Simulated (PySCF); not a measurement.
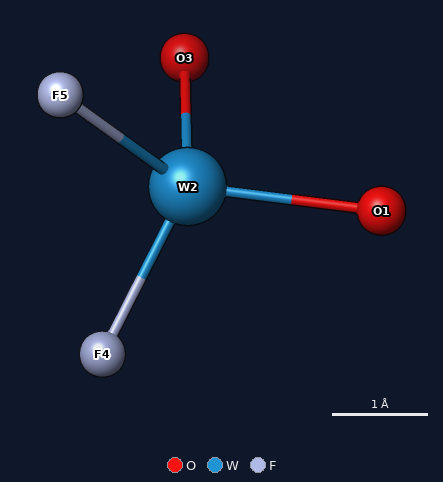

**Figure 1.** The input geometry (ball-and-stick view, seen at a tilt; atoms are numbered from 1 in the order of the input). Sticks mark near contacts. Bond lengths as drawn: F–W 1.98 to 2.20 Å and O–W 1.91 to 2.06 Å.

Geometry relaxation, with input and output: WO2F2 (part 1 of 2)

System: WO2F2, SMILES [O]=[W](=[O])([F])[F].
Method: PBE0/def2-TZVP, RKS, dispersion D4, core potentials def2-svp (PySCF 2.14.0).

The geometry: force field. Figures and captions count atoms from 1; the log counts them from 0 in places.

### Input file (job.py)
```python
# [O]=[W](=[O])([F])[F]
from pyscf import gto, dft
from pyscf.geomopt.geometric_solver import kernel as optimise

mol = gto.Mole()
mol.atom = 'start.xyz'
mol.charge = 0
mol.max_memory = 1860
mol.ecp = {'W': 'def2-svp'}
mol.verbose = 3
mol.basis = 'def2-tzvp'
mol.spin = 0
mol.build()

mf = dft.RKS(mol)
mf.xc = 'pbe0'
mf = mf.density_fit(auxbasis='def2-universal-jkfit')
mf.grids.level = 4
mf.max_cycle = 100
mf.disp = 'd4'
mf.conv_tol = 1e-09
converged, mol_eq = optimise(mf, maxsteps=100)
print('converged:', converged)
print(mol_eq.tostring())

mf.reset(mol_eq)
mol = mol_eq
mf.kernel()
e_tot = mf.e_tot
print('Final energy', e_tot)
```

### File start.xyz
```
5
F2O2W
O     -0.821200    -1.007300     1.659000
W     -0.042200    -0.072800    -0.000900
O      1.748800    -0.707500     0.197700
F     -1.251000    -0.332200    -1.545900
F      0.415500     2.046100    -0.351400
```

Hardware: 1 thread of Intel Xeon (Granite Rapids), 32 GiB of memory available, shared host.

Launch command:
```bash
OMP_NUM_THREADS=1 python job.py
```

### Output
```
#|     Arguments passed to driver run_optimizer():      |#
customengine              <pyscf.geomopt.geometric_solver.PySCFEngine object>
maxiter                   100
----------------------------------------------------------
Custom engine selected.
Bonds will be generated from interatomic distances less than 1.20 times sum of covalent radii
15 internal coordinates being used (instead of 15 Cartesians)
Internal coordinate system (atoms numbered from 1):
Distance 1-2
Distance 2-3
Distance 2-4
Distance 2-5
Angle 1-2-3
Angle 1-2-4
Angle 1-2-5
Angle 3-2-4
Angle 3-2-5
Angle 4-2-5
Translation-X 1-5
Translation-Y 1-5
Translation-Z 1-5
Rotation-A 1-5
Rotation-B 1-5
Rotation-C 1-5
<class 'geometric.internal.Distance'> : 4
<class 'geometric.internal.Angle'> : 6
<class 'geometric.internal.TranslationX'> : 1
<class 'geometric.internal.TranslationY'> : 1
<class 'geometric.internal.TranslationZ'> : 1
<class 'geometric.internal.RotationA'> : 1
<class 'geometric.internal.RotationB'> : 1
<class 'geometric.internal.RotationC'> : 1
> ===== Optimization Info: ====
> Job type: Energy minimization
> Maximum number of optimization cycles: 100
> Initial / maximum trust radius (Angstrom): 0.100 / 0.300
> Convergence Criteria:
> Will converge when all 5 criteria are reached:
>  |Delta-E| < 1.00e-06
>  RMS-Grad  < 3.00e-04
>  Max-Grad  < 4.50e-04
>  RMS-Disp  < 1.20e-03
>  Max-Disp  < 1.80e-03
> === End Optimization Info ===

Geometry optimization cycle 1
Cartesian coordinates (Angstrom)
 Atom        New coordinates             dX        dY        dZ
   O  -0.821200  -1.007300   1.659000    0.000000  0.000000  0.000000
   W  -0.042200  -0.072800  -0.000900    0.000000  0.000000  0.000000
   O   1.748800  -0.707500   0.197700    0.000000  0.000000  0.000000
   F  -1.251000  -0.332200  -1.545900    0.000000  0.000000  0.000000
   F   0.415500   2.046100  -0.351400    0.000000  0.000000  0.000000

WARN: Mole.unit (angstrom) is changed to Bohr

converged SCF energy = -417.041637570707
--------------- DFRKS_Scanner gradients ---------------
         x                y                z
0 O    -0.0591304906    -0.0944418151     0.1481656120
1 W    -0.0761414322     0.0520314273    -0.1033692603
2 O     0.1583330568    -0.0502961018     0.0347829295
3 F    -0.0501152372     0.0005365006    -0.0544244099
4 F     0.0270797472     0.0921877948    -0.0251617630
----------------------------------------------
cycle 1: E = -417.041637571  dE = -417.042  norm(grad) = 0.31258
Step    0 : Gradient = 1.398e-01/1.854e-01 (rms/max) Energy = -417.0416375707
Hessian Eigenvalues: 5.00000e-02 5.00000e-02 5.00000e-02 ... 2.50000e-01 2.50000e-01 2.50000e-01

Geometry optimization cycle 2
Cartesian coordinates (Angstrom)
 Atom        New coordinates             dX        dY        dZ
   O  -0.784117  -0.904018   1.562864    0.037083  0.103282 -0.096136
   W  -0.018555  -0.078801   0.019540    0.023645 -0.006001  0.020440
   O   1.651349  -0.700987   0.148028   -0.097451  0.006513 -0.049672
   F  -1.179613  -0.363178  -1.486449    0.071387 -0.030978  0.059451
   F   0.380719   1.973203  -0.285452   -0.034781 -0.072897  0.065948
converged SCF energy = -417.151253739836
--------------- DFRKS_Scanner gradients ---------------
         x                y                z
0 O    -0.0534849023    -0.0792938486     0.1262004582
1 W    -0.0353777439     0.0225530898    -0.0938680020
2 O     0.1014407173    -0.0306842892     0.0255014236
3 F    -0.0356694363     0.0038737663    -0.0347654735
4 F     0.0230707922     0.0835817229    -0.0230748966
----------------------------------------------
cycle 2: E = -417.15125374  dE = -0.109616  norm(grad) = 0.240987
Step    1 : Displace = 1.047e-01/1.459e-01 (rms/max) Trust = 1.000e-01 (=) Grad = 1.078e-01/1.583e-01 (rms/max) E (change) = -417.1512537398 (-1.096e-01) Quality = 1.023
Hessian Eigenvalues: 4.99999e-02 5.00000e-02 5.00000e-02 ... 2.50000e-01 2.50000e-01 2.94107e-01

Geometry optimization cycle 3
Cartesian coordinates (Angstrom)
 Atom        New coordinates             dX        dY        dZ
   O  -0.730501  -0.730853   1.423934    0.053616  0.173165 -0.138929
   W   0.001196  -0.071300   0.054077    0.019751  0.007501  0.034537
   O   1.551659  -0.716182   0.072932   -0.099690 -0.015195 -0.075097
   F  -1.091223  -0.422646  -1.425334    0.088390 -0.059468  0.061115
   F   0.319200   1.866831  -0.167024   -0.061519 -0.106372  0.118428
converged SCF energy = -417.234365115854
--------------- DFRKS_Scanner gradients ---------------
         x                y                z
0 O     0.0051344564    -0.0080857049    -0.0062527283
1 W     0.0008906490    -0.0610694960     0.0240279697
2 O    -0.0062494175     0.0113264657     0.0093387055
3 F    -0.0134660077     0.0070417716    -0.0096033131
4 F     0.0137162191     0.0507772209    -0.0175442202
----------------------------------------------
cycle 3: E = -417.234365116  dE = -0.0831114  norm(grad) = 0.0899467
Step    2 : Displace = 1.509e-01/2.285e-01 (rms/max) Trust = 1.414e-01 (+) Grad = 4.023e-02/6.563e-02 (rms/max) E (change) = -417.2343651159 (-8.311e-02) Quality = 0.760
Hessian Eigenvalues: 5.00000e-02 5.00000e-02 5.00000e-02 ... 2.50000e-01 2.51257e-01 4.61273e-01

Geometry optimization cycle 4
Cartesian coordinates (Angstrom)
 Atom        New coordinates             dX        dY        dZ
   O  -0.755922  -0.570674   1.431720   -0.025421  0.160179  0.007786
   W   0.022903   0.013680   0.023957    0.021707  0.084980 -0.030121
   O   1.541791  -0.723014  -0.056744   -0.009869 -0.006832 -0.129676
   F  -0.978312  -0.442000  -1.412957    0.112911 -0.019354  0.012377
   F   0.217825   1.648733  -0.025327   -0.101375 -0.218098  0.141697
converged SCF energy = -417.21400141641
--------------- DFRKS_Scanner gradients ---------------
         x                y                z
0 O    -0.0029106526    -0.0107156706     0.0011277857
1 W     0.0274086312     0.2142606307    -0.0254847268
2 O    -0.0147572792     0.0041998387     0.0015403102
3 F     0.0159459413     0.0090774774     0.0255208946
4 F    -0.0256645267    -0.2168287310    -0.0026878499
----------------------------------------------
cycle 4: E = -417.214001416  dE = 0.0203637  norm(grad) = 0.310386
Step    3 : Displace = 1.689e-01/2.716e-01 (rms/max) Trust = 2.000e-01 (+) Grad = 1.388e-01/2.184e-01 (rms/max) E (change) = -417.2140014164 (+2.036e-02) Quality = -0.847
Hessian Eigenvalues: 4.99998e-02 5.00000e-02 5.00000e-02 ... 2.51170e-01 4.09373e-01 4.97166e-01

Geometry optimization cycle 5
Cartesian coordinates (Angstrom)
 Atom        New coordinates             dX        dY        dZ
   O  -0.753237  -0.572666   1.431927    0.002685 -0.001992  0.000207
   W   0.016063  -0.033177   0.023530   -0.006840 -0.046857 -0.000427
   O   1.539162  -0.774675  -0.054629   -0.002628 -0.051661  0.002115
   F  -0.996478  -0.502849  -1.425390   -0.018166 -0.060849 -0.012433
   F   0.242606   1.810114  -0.014853    0.024781  0.161381  0.010473
converged SCF energy = -417.250516006856
--------------- DFRKS_Scanner gradients ---------------
         x                y                z
0 O    -0.0009186610    -0.0011095365    -0.0029893696
1 W    -0.0083148295    -0.0106543507     0.0002035323
2 O     0.0029907118     0.0010046925    -0.0011691361
3 F     0.0054839182     0.0061505409     0.0088812209
4 F     0.0007786090     0.0045837407    -0.0048991809
----------------------------------------------
cycle 5: E = -417.250516007  dE = -0.0365146  norm(grad) = 0.0199355
Step    4 : Displace = 8.400e-02/1.651e-01 (rms/max) Trust = 8.444e-02 (-) Grad = 8.915e-03/1.352e-02 (rms/max) E (change) = -417.2505160069 (-3.651e-02) Quality = 0.689
Hessian Eigenvalues: 4.99998e-02 5.00000e-02 5.00000e-02 ... 2.51160e-01 4.43348e-01 5.73236e-01

Geometry optimization cycle 6
Cartesian coordinates (Angstrom)
 Atom        New coordinates             dX        dY        dZ
   O  -0.731267  -0.543087   1.435512    0.021969  0.029579  0.003585
   W   0.018939  -0.022501   0.009179    0.002876  0.010676 -0.014351
   O   1.520653  -0.783271  -0.056375   -0.018510 -0.008596 -0.001747
   F  -1.010342  -0.538060  -1.458485   -0.013863 -0.035211 -0.033095
   F   0.248955   1.815011   0.029379    0.006349  0.004897  0.044232
converged SCF energy = -417.251262658265
--------------- DFRKS_Scanner gradients ---------------
         x                y                z
0 O    -0.0006702334    -0.0011360249     0.0001329253
1 W     0.0150200288    -0.0033688416     0.0098722030
2 O    -0.0080416734     0.0038164443     0.0001399792
3 F    -0.0056528568    -0.0011674444    -0.0079415668
4 F    -0.0006447159     0.0018757849    -0.0021452765
----------------------------------------------
cycle 6: E = -417.251262658  dE = -0.000746651  norm(grad) = 0.0228111
Step    5 : Displace = 3.632e-02/5.242e-02 (rms/max) Trust = 8.444e-02 (=) Grad = 1.020e-02/1.829e-02 (rms/max) E (change) = -417.2512626583 (-7.467e-04) Quality = 0.758
Hessian Eigenvalues: 4.99935e-02 4.99999e-02 5.00000e-02 ... 3.41232e-01 4.44090e-01 5.71923e-01

Geometry optimization cycle 7
Cartesian coordinates (Angstrom)
 Atom        New coordinates             dX        dY        dZ
   O  -0.725981  -0.517736   1.425980    0.005286  0.025350 -0.009532
   W   0.010669  -0.016876  -0.007189   -0.008270  0.005624 -0.016368
   O   1.519398  -0.793281  -0.063834   -0.001255 -0.010010 -0.007458
   F  -1.005144  -0.559952  -1.455711    0.005197 -0.021892  0.002773
   F   0.246979   1.815618   0.056931   -0.001977  0.000608  0.027552
converged SCF energy = -417.251568219284
--------------- DFRKS_Scanner gradients ---------------
         x                y                z
0 O     0.0035058292     0.0017184618    -0.0040156417
1 W    -0.0070791777     0.0018600876     0.0043781253
2 O     0.0044364545    -0.0035181131     0.0004551997
3 F     0.0000226120     0.0002167152    -0.0009483696
4 F    -0.0008749854    -0.0002411725     0.0001740361
----------------------------------------------
cycle 7: E = -417.251568219  dE = -0.000305561  norm(grad) = 0.011755
Step    6 : Displace = 2.259e-02/3.023e-02 (rms/max) Trust = 1.194e-01 (+) Grad = 5.257e-03/8.529e-03 (rms/max) E (change) = -417.2515682193 (-3.056e-04) Quality = 0.722
Hessian Eigenvalues: 4.99699e-02 4.99999e-02 5.00000e-02 ... 3.95655e-01 4.84159e-01 5.73460e-01

Geometry optimization cycle 8
Cartesian coordinates (Angstrom)
 Atom        New coordinates             dX        dY        dZ
   O  -0.735729  -0.521214   1.429453   -0.009748 -0.003478  0.003473
   W   0.011681  -0.018101  -0.010289    0.001012 -0.001225 -0.003100
   O   1.516759  -0.784019  -0.072109   -0.002639  0.009262 -0.008275
   F  -1.000970  -0.564993  -1.449852    0.004175 -0.005041  0.005860
   F   0.253699   1.814374   0.056586    0.006720 -0.001245 -0.000345
converged SCF energy = -417.251588393743
--------------- DFRKS_Scanner gradients ---------------
         x                y                z
0 O    -0.0025268445    -0.0013076928     0.0056138418
1 W     0.0037699636    -0.0013646656    -0.0090838143
2 O    -0.0029701061     0.0011250309     0.0001694444
3 F     0.0022268475     0.0013231549     0.0028629620
4 F    -0.0004901004     0.0002617485     0.0004709517
----------------------------------------------
cycle 8: E = -417.251588394  dE = -2.01745e-05  norm(grad) = 0.0127966
Step    7 : Displace = 9.078e-03/1.196e-02 (rms/max) Trust = 1.194e-01 (=) Grad = 5.723e-03/9.929e-03 (rms/max) E (change) = -417.2515883937 (-2.017e-05) Quality = 0.156
Hessian Eigenvalues: 4.99061e-02 4.99964e-02 4.99999e-02 ... 4.41301e-01 5.65080e-01 5.85127e-01
```

Cost: the PySCF run behind this (5 atoms in its input) took 3.5 min of wall time on one thread of Intel Xeon 6975P-C (Granite Rapids). The machine was shared, so the time is rough.
